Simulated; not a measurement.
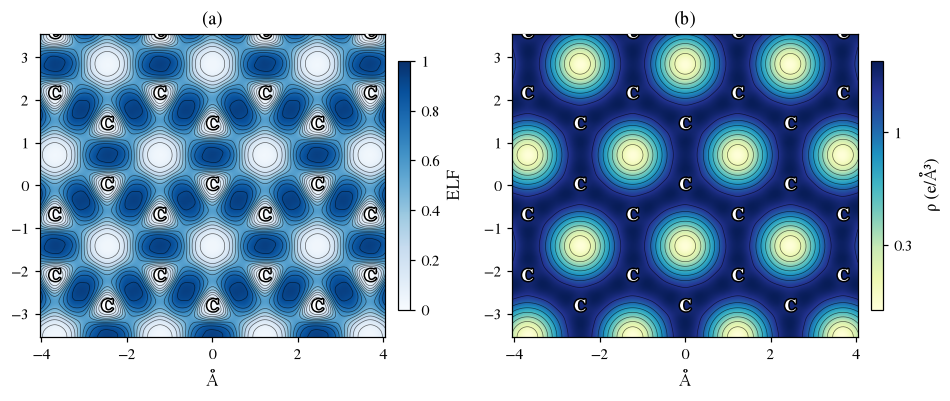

C. (a) electron localisation function; (b) valence charge density (pseudo) on the (001) plane of the calculation cell.

Space group P6₃/mmc; a generated structure, not necessarily the stable one; computed pressure about 3 GPa in this cell.

These are results of an electronic-structure code, DFT PBE, scalar-relativistic, plane waves, PAW, not measurements.

In a PAW calculation such maps are meaningful between the atoms, not at the nuclei.

Input file:

```
crystal:
  lattice:
    - [7.383, 0.0, 0.0]
    - [3.6915, 6.3938655561, 0.0]
    - [0.0, 0.0, 6.708]
  atoms:
    - { symbol: C, position: [0.0, 0.0, 0.25] }
    - { symbol: C, position: [0.0, 0.3333333333, 0.25] }
    - { symbol: C, position: [0.0, 0.6666666667, 0.25] }
    - { symbol: C, position: [0.3333333333, 0.0, 0.25] }
    - { symbol: C, position: [0.3333333333, 0.3333333333, 0.25] }
    - { symbol: C, position: [0.3333333333, 0.6666666667, 0.25] }
    - { symbol: C, position: [0.6666666667, 0.0, 0.25] }
    - { symbol: C, position: [0.6666666667, 0.3333333333, 0.25] }
    - { symbol: C, position: [0.6666666667, 0.6666666667, 0.25] }
    - { symbol: C, position: [0.1111111111, 0.1111111111, 0.25] }
    - { symbol: C, position: [0.1111111111, 0.4444444444, 0.25] }
    - { symbol: C, position: [0.1111111111, 0.7777777778, 0.25] }
    - { symbol: C, position: [0.4444444444, 0.1111111111, 0.25] }
    - { symbol: C, position: [0.4444444444, 0.4444444444, 0.25] }
    - { symbol: C, position: [0.4444444444, 0.7777777778, 0.25] }
    - { symbol: C, position: [0.7777777778, 0.1111111111, 0.25] }
    - { symbol: C, position: [0.7777777778, 0.4444444444, 0.25] }
    - { symbol: C, position: [0.7777777778, 0.7777777778, 0.25] }
    - { symbol: C, position: [0.0, 0.0, 0.75] }
    - { symbol: C, position: [0.0, 0.3333333333, 0.75] }
    - { symbol: C, position: [0.0, 0.6666666667, 0.75] }
    - { symbol: C, position: [0.3333333333, 0.0, 0.75] }
    - { symbol: C, position: [0.3333333333, 0.3333333333, 0.75] }
    - { symbol: C, position: [0.3333333333, 0.6666666667, 0.75] }
    - { symbol: C, position: [0.6666666667, 0.0, 0.75] }
    - { symbol: C, position: [0.6666666667, 0.3333333333, 0.75] }
    - { symbol: C, position: [0.6666666667, 0.6666666667, 0.75] }
    - { symbol: C, position: [0.2222222222, 0.2222222222, 0.75] }
    - { symbol: C, position: [0.2222222222, 0.5555555556, 0.75] }
    - { symbol: C, position: [0.2222222222, 0.8888888889, 0.75] }
    - { symbol: C, position: [0.5555555556, 0.2222222222, 0.75] }
    - { symbol: C, position: [0.5555555556, 0.5555555556, 0.75] }
    - { symbol: C, position: [0.5555555556, 0.8888888889, 0.75] }
    - { symbol: C, position: [0.8888888889, 0.2222222222, 0.75] }
    - { symbol: C, position: [0.8888888889, 0.5555555556, 0.75] }
    - { symbol: C, position: [0.8888888889, 0.8888888889, 0.75] }
scf:
  occupations: { method: gaussian, width: 0.05 }
output:
  forces: true
  stress: true
  core_levels: { shells: { C: "1s" }, counted_from: fermi_level }
  write_density: true
  write_potential: true
  elf: true
  volumetric_format: npy
hamiltonian:
  xc: pbe
kpoints:
  mp_grid: { grid: [12, 12, 4] }
```

Run with:

```sh
dft run input.yaml --threads 8 --pin off --max-ram 20480MiB --backend cpu --events-out ev --progress --plain --runs-dir out
```

Question: Interpret the plot.

Answer: Atoms in the plane: C. C–C (1.42 Å): the density is about 2 e/Å³ at the midpoint; the ELF peaks at about 0.95 between the atoms. Between the atoms the lowest density in this plane is 0.15 e/Å³.

Question: Does the calculation make it a metal, or give it a gap?

Answer: It is gapless in this calculation (a metal or semimetal).

The PBE single point behind this (36 atoms in its input) took 1.8 min of wall time on 8 threads of Arm Neoverse V1, with a peak memory of 2.6 GiB. The host was shared, so the time is rough. The program was a development build.
